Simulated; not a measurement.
# Sn (lonsdaleite (2H) type): testing the settings of optics runs

Aim: run 1 optics input for Sn (lonsdaleite (2H) type) as typed, and read from each log whether it ends well.

Method: plane waves, PAW; settings as the input shows.

2 further runs of the same task are left out: 2 that didn't finish.

### 1 The starting structure

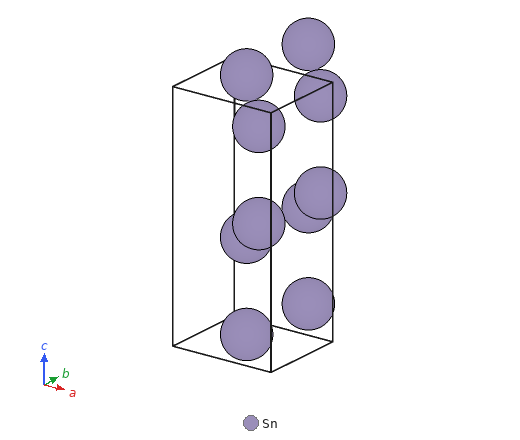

The starting structure, seen slightly off an axis (tin purple). 1×2×1 cells are drawn. Atoms on the faces are drawn again on the opposite ones.

Structure file:

```
Sn
1.0
     4.63494    0.00000    0.00000
    -2.31747    4.01398    0.00000
     0.00000    0.00000    7.61389
Sn
4
Direct
  0.33333 0.66667 0.00024
  0.66667 0.33333 0.50024
  0.33333 0.66667 0.37476
  0.66667 0.33333 0.87476
```

The cell was relaxed beforehand with r2SCAN; those runs aren't shown. No run includes spin-orbit coupling, which matters for Sn.

For scale, an earlier run with the standard settings (PBE, 6×6×4, gaussian width 0.1 eV, scissors 0 eV) gave tallest peak of ε₂: 35.7 at 2.40 eV.

### 2 Run 1

input.yaml reads:

```yaml
crystal:
  lattice:
    - [4.6349415818, 0.0, 0.0]
    - [-2.3174707909, 4.0139771549, 0.0]
    - [0.0, 0.0, 7.6138918563]
  atoms:
    - { symbol: Sn, position: [0.3333333333, 0.6666666667, 0.0002405546] }
    - { symbol: Sn, position: [0.6666666667, 0.3333333333, 0.5002405546] }
    - { symbol: Sn, position: [0.3333333333, 0.6666666667, 0.3747594454] }
    - { symbol: Sn, position: [0.6666666667, 0.3333333333, 0.8747594454] }
kpoints:
  mp_grid: { grid: [6, 6, 4] }
hamiltonian:
  xc: pbe
scf:
  occupations: { method: fermi_dirac, width: 0.02 }
output:
  optics:
    e_range: [0, 20]
    de: 0.2
    sigma: -0.1
    scissors: 0
    scheme: fermi_dirac
    drude_damping: 0.2
    bands: { spectra_wanted_up_to: 20 }
```

Run with:

```sh
$ dft run input.yaml --threads 4 --pin off --max-ram 3686MiB --backend cpu --events-out ev --progress --plain --runs-dir out
```

Standard output:

```text
Error: invalid value for `output.optics.sigma`: must be finite and > 0; got -0.1 eV
```

It took 0.05 s on 4 threads of Arm Neoverse V1, shared host; peak memory 0.072 GiB.

**Diagnosis.** Refused before any calculation. The broadening is negative. To mend it, type a small positive width, such as 0.1 eV.

### 3 Summary

| run | settings | ended | fault | time |
| --- | --- | --- | --- | --- |
| 1 | PBE, 6×6×4, fermi-dirac width -0.1 eV, scissors 0 eV | refused | the broadening is negative | 0.05 s |

1 refused. No run passed without a fault or warning, so no result is quoted.
